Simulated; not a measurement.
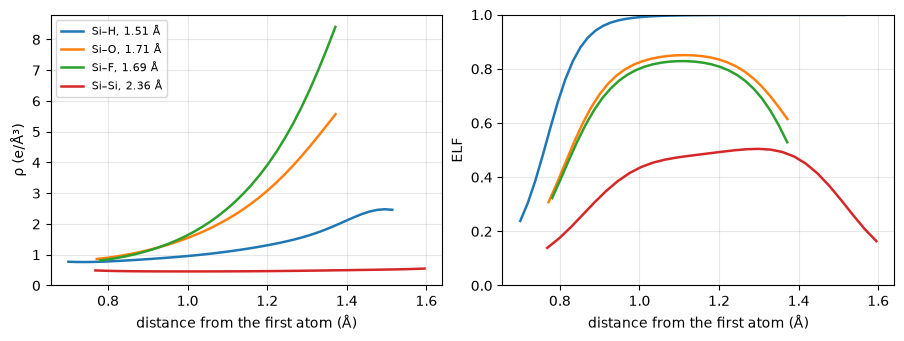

Figure. F₂HOSi₂ (charge −1). Total electron density and electron localisation function along straight lines between neighbouring atoms. The curves leave out the atomic cores.

Geometry: PBE0-D3(BJ)/def2-SVPD.

Level of theory: isolated molecule in a Gaussian basis; Kohn-Sham density functional theory, functional PBE0.

Input

```
crystal:
  periodic: [false, false, false]
  atoms:
    - {symbol: F, position_ang: [-3.935362, 1.900213, -0.655328]}
    - {symbol: F, position_ang: [-0.335738, -0.644153, 1.206393]}
    - {symbol: O, position_ang: [-1.335953, 1.271803, -0.476767]}
    - {symbol: Si, position_ang: [-2.874597, 0.603693, -1.007822]}
    - {symbol: Si, position_ang: [-1.621190, 0.427559, 0.988214]}
    - {symbol: H, position_ang: [-1.311447, 1.417323, 2.091768]}
basis:
  gaussian:
    orbitals: def2-TZVPD
output: {forces: true, orbitals: {seedname: orbitals}}
total_charge: -1
hamiltonian:
  xc: {name: PBE0}
```

Launched as:

```sh
dft run input.yaml --threads 2 --pin off --max-ram 4350MiB --events-out events.jsonl --progress --plain --runs-dir runs
```

> Compare the contacts.

Si–H (1.51 Å): the density is about 0.76 e/Å³ at the midpoint; the ELF climbs to about 1 towards the hydrogen, as it does in any bond to H.
Si–O (1.71 Å): the density is about 1 e/Å³ at the midpoint; the ELF peaks at about 0.85 between the atoms, as expected for a shared but strongly polarised pair.
Si–F (1.69 Å): ρ at the midpoint is about 0.95 e/Å³; the ELF peaks at about 0.85 in the valence shell of F, 0.6 Å from its nucleus, and is about 0.55 at the midpoint.
Si–Si (2.36 Å): ρ at the midpoint is about 0.47 e/Å³; the ELF reaches about 0.50 near the midpoint.

The run behind this (6 atoms in its input) took 4.5 s (wall time) on 2 threads of Intel Xeon 6975P-C (Granite Rapids). The host was shared, and the program was a development build.
